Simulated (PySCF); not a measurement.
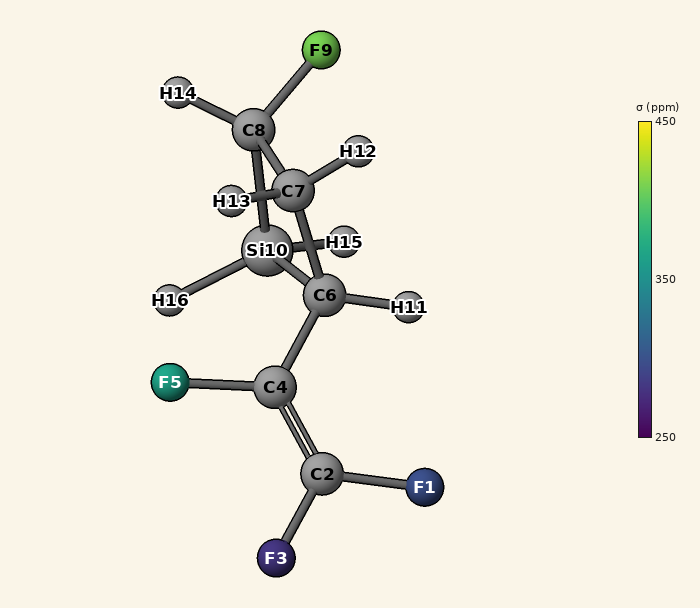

Atoms are coloured by their isotropic NMR shieldings (F only, the others grey). The geometry was computed by an optimisation with GFN2-xTB. No frequency run is at hand to confirm it as a minimum. Properties computed with GIAO PBE0/pcSseg-1 NMR shielding, non-relativistic, gas phase (PySCF 2.14.0).

Give the isotropic NMR shieldings of the F atoms atom by atom.

| atom | σ (ppm) |
| --- | --- |
| F1 | 298.6 |
| F3 | 281.4 |
| F5 | 365.0 |
| F9 | 409.2 |

The geometry is semi-empirical. Around Si such bond lengths and angles can be off by a tenth of an ångström or more and by several degrees, and values that hang on the shape move with them.

The PBE0/pcSseg-1 NMR shielding run behind this (16 atoms in its input) took 69 s of wall time on one thread of Arm Neoverse N1, with a peak memory of 0.92 GiB. The host was shared, so the time is rough.
